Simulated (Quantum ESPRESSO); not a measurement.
# Carriers in AlGaN2 ([0001] superlattice of 3 + 3 bilayers, cell built by hand)

How do electrons and holes move in AlGaN2 ([0001] superlattice of 3 + 3 bilayers, cell built by hand)? Find the band edges, their curvature and the transport coefficients against doping.

Method: DFT PBEsol, scalar-relativistic, plane waves, GBRV ultrasoft pseudopotentials, in Quantum ESPRESSO 7.5.

The structure was built from a prototype and need not be the compound's stable phase.

## (1) Set-up

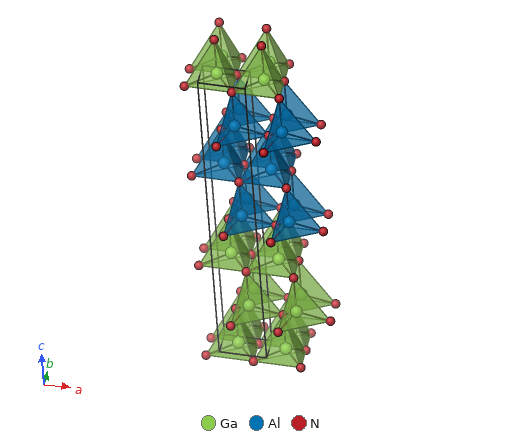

Start, viewed slightly off an axis; gallium green, aluminium blue, nitrogen red. 2×2×1 cells are drawn. Some periodic images of atoms are drawn too.

## (2) A first look on a coarse mesh

A cheap first run: it tells metal from semiconductor and sets the mesh and the occupations of what follows.

Input file probe.in:

```
&control
   calculation = 'scf'
   prefix = 'x'
   outdir = './tmp'
   pseudo_dir = './pseudo'
   tprnfor = .true.
   tstress = .true.
   verbosity = 'high'
/
&system
   ibrav = 0
   nat = 12
   ntyp = 3
   ecutwfc = 45.0
   ecutrho = 270.0
   occupations = 'smearing'
   smearing = 'gaussian'
   degauss = 0.01
/
&electrons
   conv_thr = 1.0d-07
   mixing_beta = 0.7
   electron_maxstep = 100
/
ATOMIC_SPECIES
 Ga     69.7230  Ga.upf
 Al     26.9815  Al.upf
 N      14.0070  N.upf
CELL_PARAMETERS angstrom
     3.150000000    0.000000000    0.000000000
    -1.575000000    2.727980000    0.000000000
     0.000000000    0.000000000   15.309000000
ATOMIC_POSITIONS crystal
 Ga     0.333333000   0.666667000   0.000000000
 Ga     0.666667000   0.333333000   0.166667000
 Ga     0.333333000   0.666667000   0.333333000
 Al     0.666667000   0.333333000   0.500000000
 Al     0.333333000   0.666667000   0.666667000
 Al     0.666667000   0.333333000   0.833333000
 N      0.333333000   0.666667000   0.125000000
 N      0.666667000   0.333333000   0.291667000
 N      0.333333000   0.666667000   0.458333000
 N      0.666667000   0.333333000   0.625000000
 N      0.333333000   0.666667000   0.791667000
 N      0.666667000   0.333333000   0.958333000
K_POINTS automatic
 6 6 2 0 0 0
```

Command:

```sh
OMP_NUM_THREADS=1 mpirun -n 4 pw.x -nk 4 -in probe.in > probe.out
```

The log of the run:

```text
[banners, grids, parts of the stress and lines that vanish by symmetry left out]
Program PWSCF v.7.5
     Message from routine setup:
     using ibrav=0 with symmetry is DISCOURAGED, use correct ibrav instead

     bravais-lattice index     =            0
     lattice parameter (alat)  =       5.9526  a.u.
     unit-cell volume          =     887.7592 (a.u.)^3
     number of atoms/cell      =           12
     number of atomic types    =            3
     number of electrons       =        96.00
     number of Kohn-Sham states=           58
     kinetic-energy cutoff     =      45.0000  Ry
     charge density cutoff     =     270.0000  Ry
     scf convergence threshold =      1.0E-07
     mixing beta               =       0.7000
     number of iterations used =            8  plain     mixing
     Exchange-correlation= SLA  PW   PSX  PSC
                           (   1   4  10   8   0   0   0)

     celldm(1)=   5.952637  celldm(2)=   0.000000  celldm(3)=   0.000000
     celldm(4)=   0.000000  celldm(5)=   0.000000  celldm(6)=   0.000000

     crystal axes: (cart. coord. in units of alat)
               a(1) = (   1.000000   0.000000   0.000000 )
               a(2) = (  -0.500000   0.866025   0.000000 )
               a(3) = (   0.000000   0.000000   4.860000 )

     reciprocal axes: (cart. coord. in units 2 pi/alat)
               b(1) = (  1.000000  0.577350 -0.000000 )
               b(2) = (  0.000000  1.154701  0.000000 )
               b(3) = (  0.000000 -0.000000  0.205761 )

     PseudoPot. # 1 for Ga read from file:
     ./pseudo/Ga.upf
     Pseudo is Ultrasoft + core correction, Zval = 19.0

     PseudoPot. # 2 for Al read from file:
     ./pseudo/Al.upf
     Pseudo is Ultrasoft + core correction, Zval =  3.0

     PseudoPot. # 3 for N  read from file:
     ./pseudo/N.upf
     Pseudo is Ultrasoft + core correction, Zval =  5.0

     atomic species   valence    mass     pseudopotential
     Ga               19.00    69.72300     Ga( 1.00)
     Al                3.00    26.98150     Al( 1.00)
     N                 5.00    14.00700     N ( 1.00)

      6 Sym. Ops. (no inversion) found

                                    s                        frac. trans.

      isym =  1     identity

 cryst.   s( 1) = (     1          0          0      )
                  (     0          1          0      )
                  (     0          0          1      )

 cart.    s( 1) = (  1.0000000  0.0000000  0.0000000 )
                  (  0.0000000  1.0000000  0.0000000 )
                  (  0.0000000  0.0000000  1.0000000 )

      isym =  2     120 deg rotation - cryst. axis [0,0,1]

 cryst.   s( 2) = (     0          1          0      )
                  (    -1         -1          0      )
                  (     0          0          1      )

 cart.    s( 2) = ( -0.5000000 -0.8660254  0.0000000 )
                  (  0.8660254 -0.5000000  0.0000000 )
                  (  0.0000000  0.0000000  1.0000000 )

      isym =  3     120 deg rotation - cryst. axis [0,0,-1]

 cryst.   s( 3) = (    -1         -1          0      )
                  (     1          0          0      )
                  (     0          0          1      )

 cart.    s( 3) = ( -0.5000000  0.8660254  0.0000000 )
                  ( -0.8660254 -0.5000000  0.0000000 )
                  (  0.0000000  0.0000000  1.0000000 )

      isym =  4     inv. 180 deg rotation - cart. axis [1,0,0]

 cryst.   s( 4) = (    -1          0          0      )
                  (     1          1          0      )
                  (     0          0          1      )

 cart.    s( 4) = ( -1.0000000  0.0000000  0.0000000 )
                  (  0.0000000  1.0000000  0.0000000 )
                  (  0.0000000  0.0000000  1.0000000 )

      isym =  5     inv. 180 deg rotation - cryst. axis [0,1,0]

 cryst.   s( 5) = (     1          1          0      )
                  (     0         -1          0      )
                  (     0          0          1      )

 cart.    s( 5) = (  0.5000000  0.8660254  0.0000000 )
                  (  0.8660254 -0.5000000  0.0000000 )
                  (  0.0000000  0.0000000  1.0000000 )

      isym =  6     inv. 180 deg rotation - cryst. axis [1,1,0]

 cryst.   s( 6) = (     0         -1          0      )
                  (    -1          0          0      )
                  (     0          0          1      )

 cart.    s( 6) = (  0.5000000 -0.8660254  0.0000000 )
                  ( -0.8660254 -0.5000000  0.0000000 )
                  (  0.0000000  0.0000000  1.0000000 )

   Cartesian axes

     site n.     atom                  positions (alat units)
         1        Ga     tau(   1) = (  -0.0000005   0.5773506   0.0000000  )
         2        Ga     tau(   2) = (   0.5000005   0.2886748   0.8100016  )
         3        Ga     tau(   3) = (  -0.0000005   0.5773506   1.6199984  )
         4        Al     tau(   4) = (   0.5000005   0.2886748   2.4300000  )
         5        Al     tau(   5) = (  -0.0000005   0.5773506   3.2400016  )
         6        Al     tau(   6) = (   0.5000005   0.2886748   4.0499984  )
         7        N      tau(   7) = (  -0.0000005   0.5773506   0.6075000  )
         8        N      tau(   8) = (   0.5000005   0.2886748   1.4175016  )
[...]
Crystallographic axes

     site n.     atom                  positions (cryst. coord.)
         1        Ga     tau(   1) = (  0.3333330  0.6666670  0.0000000  )
         2        Ga     tau(   2) = (  0.6666670  0.3333330  0.1666670  )
         3        Ga     tau(   3) = (  0.3333330  0.6666670  0.3333330  )
         4        Al     tau(   4) = (  0.6666670  0.3333330  0.5000000  )
         5        Al     tau(   5) = (  0.3333330  0.6666670  0.6666670  )
         6        Al     tau(   6) = (  0.6666670  0.3333330  0.8333330  )
[...]
11        N      tau(  11) = (  0.3333330  0.6666670  0.7916670  )
        12        N      tau(  12) = (  0.6666670  0.3333330  0.9583330  )

     number of k points=    14  Gaussian smearing, width (Ry)=  0.0100
                       cart. coord. in units 2pi/alat
        k(    1) = (   0.0000000   0.0000000   0.0000000), wk =   0.0277778
        k(    2) = (   0.0000000   0.0000000  -0.1028807), wk =   0.0277778
        k(    3) = (   0.0000000   0.1924501   0.0000000), wk =   0.1666667
        [... further k-points left out ...]

                       cryst. coord.
        k(    1) = (   0.0000000   0.0000000   0.0000000), wk =   0.0277778
        k(    2) = (   0.0000000   0.0000000  -0.5000000), wk =   0.0277778
        k(    3) = (   0.0000000   0.1666667   0.0000000), wk =   0.1666667
        [... further k-points left out ...]

     Dense  grid:    66535 G-vectors     FFT dimensions: (  32,  32, 160)

     Smooth grid:    36141 G-vectors     FFT dimensions: (  25,  25, 125)

     Dynamical RAM for                 wfc:       4.00 MB

     Dynamical RAM for     wfc (w. buffer):      20.02 MB

     Dynamical RAM for           str. fact:       3.05 MB

     Dynamical RAM for           local pot:       0.00 MB

     Dynamical RAM for          nlocal pot:       8.91 MB

     Dynamical RAM for                qrad:       3.96 MB

     Dynamical RAM for          rho,v,vnew:       6.80 MB

     Dynamical RAM for               rhoin:       2.27 MB

     Dynamical RAM for            rho*nmix:      16.24 MB

     Dynamical RAM for           G-vectors:       4.08 MB

     Dynamical RAM for          h,s,v(r/c):       0.62 MB

     Dynamical RAM for          <psi|beta>:       0.11 MB

     Dynamical RAM for                 psi:       8.01 MB

     Dynamical RAM for                hpsi:       8.01 MB

     Dynamical RAM for                spsi:       8.01 MB

     Dynamical RAM for      wfcinit/wfcrot:       8.09 MB

     Dynamical RAM for           addusdens:      49.49 MB

     Dynamical RAM for          addusforce:      51.80 MB

     Dynamical RAM for         addusstress:      51.39 MB

     Initial potential from superposition of free atoms

     starting charge      92.9929, renormalised to      96.0000
     Starting wfcs are   72 randomized atomic wfcs

     per-process dynamical memory:    74.3 Mb

     Self-consistent Calculation

     iteration #  1     ecut=    45.00 Ry     beta= 0.70
     Davidson diagonalization with overlap

---- Real-time Memory Report at c_bands before calling an iterative solver
           110 MiB given to the printing process from OS
            72 MiB allocation reported by mallinfo(arena+hblkhd)
------------------
     ethr =  1.00E-02,  avg # of iterations =  5.9

     total energy              =   -1131.02073010 Ry
     estimated scf accuracy    <     296.00290077 Ry

     iteration #  2     ecut=    45.00 Ry     beta= 0.70
     Davidson diagonalization with overlap

---- Real-time Memory Report at c_bands before calling an iterative solver
           161 MiB given to the printing process from OS
            92 MiB allocation reported by mallinfo(arena+hblkhd)
------------------
     ethr =  1.00E-02,  avg # of iterations = 35.1

     total energy              =   -1133.40549168 Ry
     estimated scf accuracy    <   12181.10692639 Ry

[...]
negative rho (up, down):  6.881E-05 0.000E+00

[...]
negative rho (up, down):  4.517E-05 0.000E+00

[...]
total energy              =   -1386.40981627 Ry
[...]
iteration # 21     ecut=    45.00 Ry     beta= 0.70
     Davidson diagonalization with overlap

---- Real-time Memory Report at c_bands before calling an iterative solver
           174 MiB given to the printing process from OS
           105 MiB allocation reported by mallinfo(arena+hblkhd)
------------------
     ethr =  1.47E-09,  avg # of iterations =  3.1

     total energy              =   -1386.40981659 Ry
     estimated scf accuracy    <       0.00000014 Ry

     iteration # 22     ecut=    45.00 Ry     beta= 0.70
     Davidson diagonalization with overlap

---- Real-time Memory Report at c_bands before calling an iterative solver
           174 MiB given to the printing process from OS
           105 MiB allocation reported by mallinfo(arena+hblkhd)
------------------
     ethr =  1.41E-10,  avg # of iterations =  4.3

     End of self-consistent calculation

          k = 0.0000 0.0000 0.0000 (  4549 PWs)   bands (ev):

   -83.2161 -83.2135 -83.2135 -83.1725 -83.1715 -83.1715 -83.1574 -83.1574
   -83.1548  -6.8525  -6.4182  -6.1831  -5.8963  -5.4749  -4.7509  -4.1266
[...]
18.6775  18.8273

     occupation numbers
[...]
0.0000   0.0000

          k = 0.0000 0.0000-0.1029 (  4502 PWs)   bands (ev):

[...]
occupation numbers
[...]
k = 0.0000 0.1925 0.0000 (  4541 PWs)   bands (ev):

[...]
k = 0.0000 0.1925-0.1029 (  4564 PWs)   bands (ev):

[...]
k = 0.0000 0.3849 0.0000 (  4537 PWs)   bands (ev):

[...]
k = 0.0000 0.3849-0.1029 (  4530 PWs)   bands (ev):

[...]
k = 0.0000-0.5774 0.0000 (  4506 PWs)   bands (ev):

[...]
k = 0.0000-0.5774-0.1029 (  4524 PWs)   bands (ev):

[...]
k = 0.1667 0.2887 0.0000 (  4533 PWs)   bands (ev):

[...]
k = 0.1667 0.2887-0.1029 (  4546 PWs)   bands (ev):

[...]
k = 0.1667 0.4811 0.0000 (  4512 PWs)   bands (ev):

[...]
k = 0.1667 0.4811-0.1029 (  4504 PWs)   bands (ev):

[...]
k = 0.3333 0.5774 0.0000 (  4446 PWs)   bands (ev):

[...]
occupation numbers
[...]
k = 0.3333 0.5774-0.1029 (  4458 PWs)   bands (ev):

[...]
17.0672  17.5602

     occupation numbers
[...]
1.0000   1.0000   1.0000   1.0000   1.0000   1.0000   1.0000   1.0000
     0.0000   0.0000   0.0000   0.0000   0.0000   0.0000   0.0000   0.0000
     0.0000   0.0000

     the Fermi energy is    10.3662 ev

!    total energy              =   -1386.40981662 Ry
     estimated scf accuracy    <       0.00000005 Ry
     smearing contrib. (-TS)   =      -0.00000000 Ry
     internal energy E=F+TS    =   -1386.40981662 Ry

     The total energy is F=E-TS. E is the sum of the following terms:
     one-electron contribution =   -2258.74497609 Ry
     hartree contribution      =    1179.99565165 Ry
     xc contribution           =    -189.78121217 Ry
     ewald contribution        =    -117.87928001 Ry

     convergence has been achieved in  22 iterations

     Forces acting on atoms (cartesian axes, Ry/au):

     atom    1 type  1   force =     0.00000000    0.00000000   -0.00826310
     atom    2 type  1   force =     0.00000000   -0.00000000   -0.00915416
     atom    3 type  1   force =     0.00000000    0.00000000   -0.00582796
     atom    4 type  2   force =     0.00000000    0.00000000   -0.00910519
     atom    5 type  2   force =     0.00000000    0.00000000   -0.00891139
     atom    6 type  2   force =     0.00000000    0.00000000   -0.01273174
     atom    7 type  3   force =     0.00000000    0.00000000    0.00880739
     atom    8 type  3   force =     0.00000000    0.00000000    0.00833238
     atom    9 type  3   force =     0.00000000   -0.00000000    0.04574805
     atom   10 type  3   force =     0.00000000   -0.00000000    0.00920260
     atom   11 type  3   force =     0.00000000    0.00000000    0.00913759
     atom   12 type  3   force =     0.00000000    0.00000000   -0.02723448
     [... parts of the forces left out ...]

     Total force =     0.060500     Total SCF correction =     0.000619

     Computing stress (Cartesian axis) and pressure

          total   stress  (Ry/bohr**3)                   (kbar)     P=       -5.48
  -0.00008026  -0.00000000   0.00000000          -11.81       -0.00        0.00
   0.00000000  -0.00008026   0.00000000            0.00      -11.81        0.00
   0.00000000   0.00000000   0.00004867            0.00        0.00        7.16

     Writing all to output data dir ./tmp/x.save/ :
     XML data file, charge density, pseudopotentials, collected wavefunctions

   JOB DONE.
```

It took 2.1 min on 4 MPI ranks of Arm Neoverse N1, shared host; peak memory 0.17 GiB; 8.4 min of CPU time.

A gap read on the k-mesh alone can miss the band edges.

This step gave:

| Quantity | Value |
| --- | --- |
| free energy | -18863.0665 eV |
| energy per atom | -1571.9222 eV |
| volume per atom | 10.96 Å³ |
| pressure | -0.5487 GPa |
| gap on the ground-state mesh | 2.630 eV |

Force by atom:

```
atom  x (eV/Å)  y (eV/Å)  z (eV/Å)  size
 Ga1      0.00      0.00     -0.21  0.21
 Ga2      0.00      0.00     -0.24  0.24
 Ga3      0.00      0.00     -0.15  0.15
 Al4      0.00      0.00     -0.23  0.23
 Al5      0.00      0.00     -0.23  0.23
 Al6      0.00      0.00     -0.33  0.33
  N7      0.00      0.00      0.23  0.23
  N8      0.00      0.00      0.21  0.21
  N9      0.00      0.00      1.18  1.18
 N10      0.00      0.00      0.24  0.24
 N11      0.00      0.00      0.23  0.23
 N12      0.00      0.00     -0.70  0.70
```

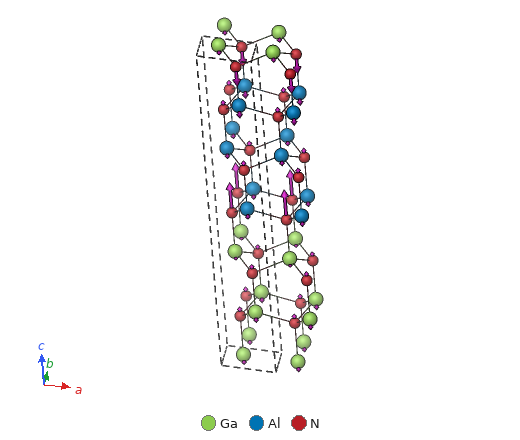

Force as arrows, the longest 1.18 eV/Å. 2×2×1 cells are drawn. Some periodic images of atoms are drawn too.

The cell starts near rest (-0.5 GPa), and the mesh shows a gap of 2.63 eV.

(Part 1 of 7 ends here.)

[Launcher and loader lines and one remark on files are left out of these logs.]

[Logs are printed without paths, hosts, clocks, repeated set-up lines and the standing remarks that a program may print on its own settings, such as how far it seeks lower states.]

[Hosts, paths, dates, database ids (printed as entryN), source tags and the programs' standing remarks are cut or masked in the printed files.]
